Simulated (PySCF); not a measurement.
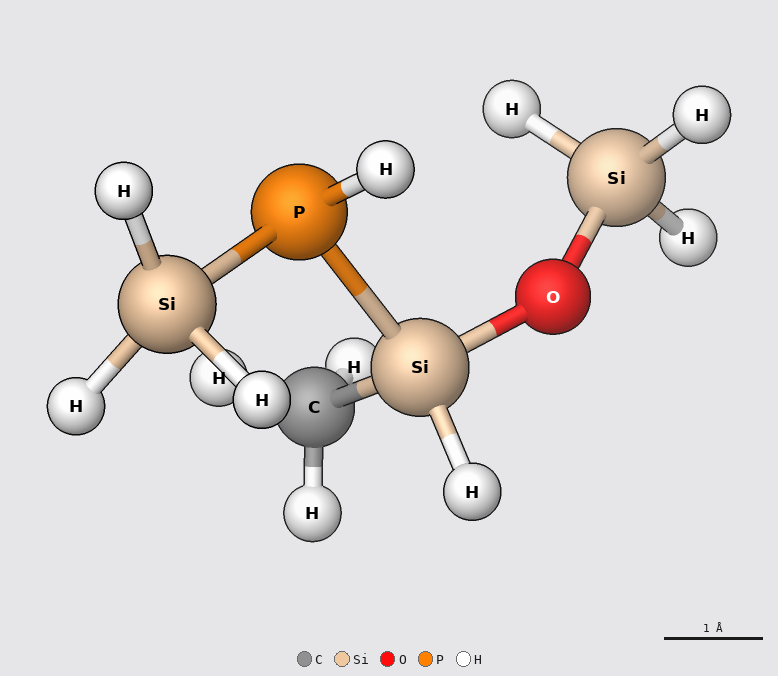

Every bond is drawn as one stick, whatever its order.

Geometry: a frame of a GFN2-xTB molecular-dynamics simulation, not a minimum.

Give the formula.

CH₁₁OPSi₃, 17 atoms: 1 carbon, 11 hydrogen, 1 oxygen, 1 phosphorus and 3 silicon.

Describe its rings.

It has no ring.

How many bonds of each kind are drawn?

7 Si–H, 3 C–H, 2 O–Si, 2 P–Si, 1 C–Si, 1 P–H.

Timing: the PBE0/pcSseg-1 NMR shielding run behind this (17 atoms in its input) needed 64 s of wall time on one thread (processor not recorded).
